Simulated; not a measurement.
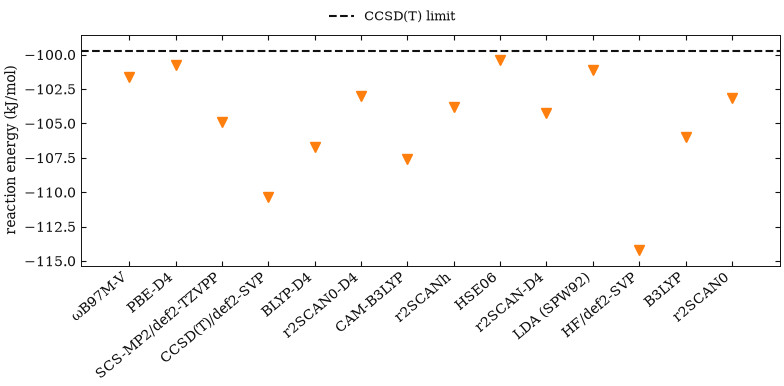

Electronic reaction energy of CH₇NO₂Zr ([CH3][Zr]([NH2])([OH])[OH]) + NH₃ (N) → ZrN₂H₆O₂ ([NH2][Zr]([NH2])([OH])[OH]) + CH₄ (C) (SMILES in brackets) at several levels (functionals in def2-TZVPP unless a basis is named), isolated molecules at PBE0-D4 triple-zeta geometries, minima by their frequencies, no zero-point or thermal terms. The line is frozen-core CCSD(T) at the basis limit (MP2 extrapolated from triple and quadruple zeta, plus CCSD(T) less MP2 in a smaller set). No dispersion term is added to CAM-B3LYP, r2SCANh, HSE06, B3LYP and r2SCAN0. The distance of SCS-MP2/def2-TZVPP, CCSD(T)/def2-SVP and HF/def2-SVP to the limit includes basis error. Core potentials past Kr.

Question: What range do the values span, the line included?

Answer: From −114.2 kJ/mol (HF/def2-SVP) to −99.7 kJ/mol (CCSD(T) limit).

Question: Which level comes closest to the line (CCSD(T) limit), and which misses most?

Answer: Closest HSE06 (−100.4 kJ/mol), against −99.7 kJ/mol; farthest HF/def2-SVP (−114.2 kJ/mol).

Known limits of this run: outer-core shells are correlated without core-valence functions, which makes the correlated values less sure.
